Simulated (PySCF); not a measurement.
# BCl2 (SMILES Cl[B]Cl): UB2PLYP/STO-6G

Aim: the vertical doublet–quartet gap of BCl2 at UB2PLYP/STO-6G, from 2 runs. 

The calculation is run with PySCF 2.14.0.

14 further runs of the same task are left out: 2 that didn't finish, 12 set aside as unsound or not needed.

## (1) The molecule

BCl2 has 3 atoms, charge 0, and is taken as a doublet. SMILES: `Cl[B]Cl`. The shape is that of a PBE0-D4/def2-TZVP optimisation.

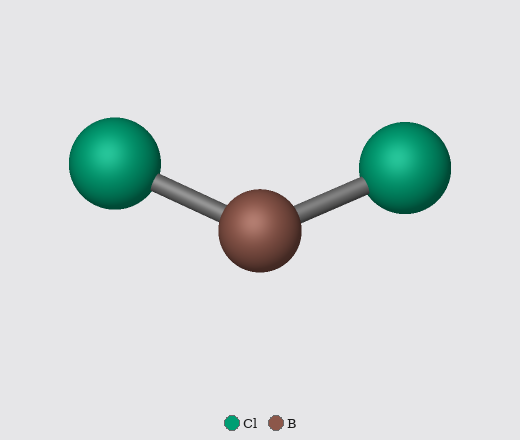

The structure, seen from a chosen angle (chlorine teal, boron brown).

## (2) The energy at UB2PLYP/STO-6G

The input, job.py:

```python
from pyscf import gto, dft, mp

mol = gto.M(
    atom='Cl 0.371500 -1.525600 0.030000; B -0.463900 -0.050300 -0.256900; Cl 0.081500 1.511100 0.213700',
    basis='sto-6g',
    verbose=3,
    max_memory=1860,
    spin=1,
    charge=0,
)

myscf = dft.UKS(mol)
myscf.xc = '0.53*HF + 0.47*B88, 0.73*LYP'
myscf.conv_tol = 1e-10
myscf.grids.level = 5
myscf.kernel()
if not myscf.converged:
    myscf = myscf.newton().run(myscf.mo_coeff, myscf.mo_occ)

pt = mp.MP2(myscf, frozen=11).run()
etot = myscf.e_tot + 0.27 * pt.e_corr
print('PT2 part  %.8f' % (0.27 * pt.e_corr))
print('E = %.10f Eh' % etot)
```

On the command line:

```bash
$ OMP_NUM_THREADS=1 python job.py
```

The program printed:

```text
WARN: HOMO -0.0917623093093291 >= LUMO -0.0917623093093293

converged SCF energy = -941.611734960099  <S^2> = 0.75262369  2S+1 = 2.002622
E(UMP2) = -941.671396484065  E_corr = -0.0596615239659682
E(SCS-UMP2) = -941.671116362079  E_corr = -0.0593814019802635
PT2 part  -0.01610861
E = -941.6278435716 Eh
```

Wall time 5.7 s (1 thread of AMD EPYC 7R43 (Zen 3), shared host); peak memory 0.22 GiB.

## (3) The quartet, same level

The input, calc.py:

```python
from pyscf import gto, dft, mp

mol = gto.Mole()
mol.atom = [
    ('Cl', (0.371500, -1.525600, 0.030000)),
    ('B', (-0.463900, -0.050300, -0.256900)),
    ('Cl', (0.081500, 1.511100, 0.213700)),
]
mol.basis = 'sto-6g'
mol.verbose = 4
mol.max_memory = 1860
mol.spin = 3
mol.build()

mf = dft.UKS(mol, xc='0.53*HF + 0.47*B88, 0.73*LYP')
mf.grids.level = 5
mf.conv_tol = 1e-10
mf.kernel()
if not mf.converged:
    mf = mf.newton().run(mf.mo_coeff, mf.mo_occ)

pt = mp.MP2(mf, frozen=11).run()
e_tot = mf.e_tot + 0.27 * pt.e_corr
print('PT2 part  %.8f' % (0.27 * pt.e_corr))
print(f'total energy: {e_tot:.8f} hartree')
```

On the command line:

```bash
$ OMP_NUM_THREADS=1 python calc.py
```

The program printed:

```text
PySCF version 2.14.0

[INPUT] num. atoms = 3
[INPUT] num. electrons = 39
[INPUT] charge = 0
[INPUT] spin (= nelec alpha-beta = 2S) = 3
[INPUT] symmetry False subgroup None
[INPUT] Mole.unit = angstrom
[INPUT] Symbol           X                Y                Z      unit          X                Y                Z       unit  Magmom
[INPUT]  1 Cl     0.371500000000  -1.525600000000   0.030000000000 AA    0.702033255276  -2.882966175636   0.056691783737 Bohr   0.0
[INPUT]  2 B     -0.463900000000  -0.050300000000  -0.256900000000 AA   -0.876643949186  -0.095053224066  -0.485470641401 Bohr   0.0
[INPUT]  3 Cl     0.081500000000   1.511100000000   0.213700000000 AA    0.154012679152   2.855565146830   0.403834472820 Bohr   0.0

nuclear repulsion = 102.359078510122
number of shells = 13
number of NR pGTOs = 138
number of NR cGTOs = 23
basis = sto-6g
ecp = {}

[... 36 lines left out ...]
[... the frontier-level lines of each cycle are left out ...]
[... 11 lines left out ...]
[... 11 lines left out ...]
[... 11 lines left out ...]
[... 11 lines left out ...]
[... 5 lines left out ...]

cycle= 10 E= -941.361098613337  delta_E= -1.31e-10  |g|= 3.71e-07  |ddm|= 5.2e-05


cycle= 11 E= -941.361098613338  delta_E= -6.82e-13  |g|= 5.3e-08  |ddm|= 3.62e-06


Extra cycle  E= -941.361098613338  delta_E= 4.55e-13  |g|= 1.86e-08  |ddm|= 2.14e-07
converged SCF energy = -941.361098613338  <S^2> = 3.7522793  2S+1 = 4.0011395

******** <class 'pyscf.mp.ump2.UMP2'> ********
nocc = (np.int64(10), np.int64(7)), nmo = (12, 12)
frozen orbitals 11
E(UMP2) = -941.403383738111  E_corr = -0.0422851247735102
E(SCS-UMP2) = -941.402591715236  E_corr = -0.041493101898297
E_corr(same-spin) = -0.0106719782652869
E_corr(oppo-spin) = -0.0316131465082233
PT2 part  -0.01141698
total energy: -941.37251560 hartree
```

Wall time 6 s (1 thread of AMD EPYC 7R43 (Zen 3), shared host); peak memory 0.22 GiB.

## (4) Summary of results

Level: UB2PLYP/STO-6G, 11 core orbitals frozen.

| quantity | value |
| --- | --- |
| doublet: total energy | -941.62784 Eh |
| doublet: dipole moment (SCF part) | 0.79 D |
| doublet: HOMO energy (SCF part's orbitals) (highest over α and β) | -6.27 eV |
| doublet: LUMO energy (SCF part's orbitals) (lowest over α and β) | 1.89 eV |
| doublet: ⟨S²⟩ | 0.753 |
| quartet: total energy | -941.37252 Eh |
| quartet: dipole moment (SCF part) | 0.81 D |
| quartet: HOMO energy (SCF part's orbitals) (highest over α and β) | -2.71 eV |
| quartet: ⟨S²⟩ | 3.752 |
| vertical energy of the quartet above the doublet | 6.948 eV |

At this shape the quartet lies 6.95 eV (160 kcal/mol) above the doublet. In a minimal basis such a difference can be off by several eV, whatever the method. Mulliken charges (doublet) run from -0.15 on Cl1 to +0.30 on B2.
